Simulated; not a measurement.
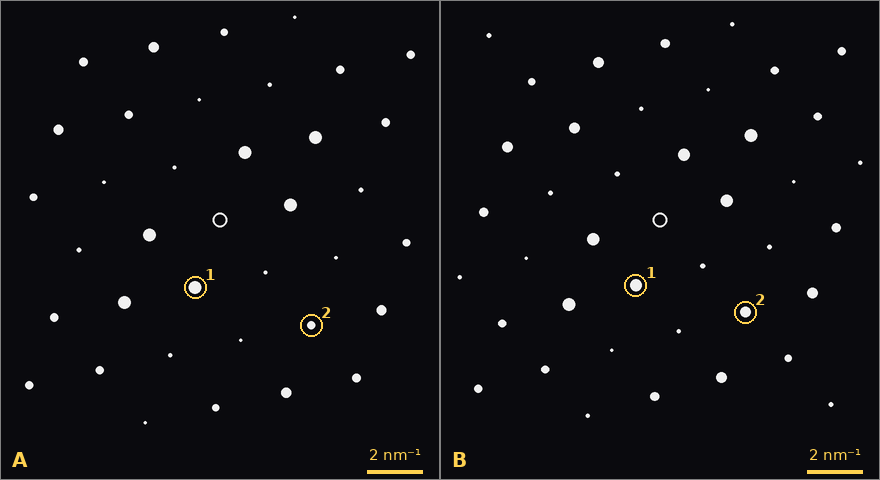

Kinematic electron diffraction patterns (200 kV, B = 0.5 Å², same scale) along [010] of the run's own cell, for the start and the end of one relaxation of K2Cd with DFT PBE, scalar-relativistic, plane waves, PAW. k mesh 6×4×10. The start is a generated model structure, and the relaxation ends in the nearest stationary point of its symmetry, not necessarily the ground state. Spot 1 is -1 0 -1 and spot 2 is -4 0 0 in both.

Start structure:

```yaml
crystal:
  lattice:
    - [7.80200, 0.00000, 0.00000]
    - [0.00000, 9.80212, 0.00000]
    - [0.00000, 0.00000, 4.30371]
  atoms:
    - { symbol: K, position: [0.18796, 0.33173, 0.00000] }
    - { symbol: K, position: [0.81204, 0.66827, 0.00000] }
    - { symbol: K, position: [0.68796, 0.16827, 0.50000] }
    - { symbol: K, position: [0.31204, 0.83173, 0.50000] }
    - { symbol: Cd, position: [0.00000, 0.00000, 0.00000] }
    - { symbol: Cd, position: [0.50000, 0.50000, 0.50000] }
```

> Which pattern belongs to the start structure, and which to the relaxed one?

A is the start: its cell gives d(1) = 3.768 Å, d(2) = 1.951 Å and an angle of 61.1°. B is the relaxed structure, with d(1) = 3.908 Å (+3.7 %), d(2) = 2.160 Å (+10.7 %) and 63.1°.

> Name reflections whose intensity changes strongly on relaxation.

4 0 0 goes from 19 to 50 % of the strongest spot; 4 0 2 goes from 10 to 25 % of the strongest spot.

> What did the relaxation do to the structure and the energy?

The volume changed by +3.2 % to 56.59 Å³ an atom; with the mean shift removed, the atoms moved by up to 0.20 Å relative to the cell; the space group stayed Pnnm (No. 58); the free energy fell by 4.1 meV an atom. Relaxed cell: a = 8.639 Å, b = 8.971 Å, c = 4.382 Å, α = 90.00°, β = 90.00°, γ = 90.00°.

The PBE cell relaxation behind this (6 atoms in its input) took 8.2 min on one thread of Arm Neoverse V2, with a peak memory of 0.98 GiB. Launch command: `dft run input.yaml --threads 1 --pin off --max-ram 2560MiB --backend cpu --events-out ev --progress --plain --runs-dir out`. The host was shared, and the program was a development build.
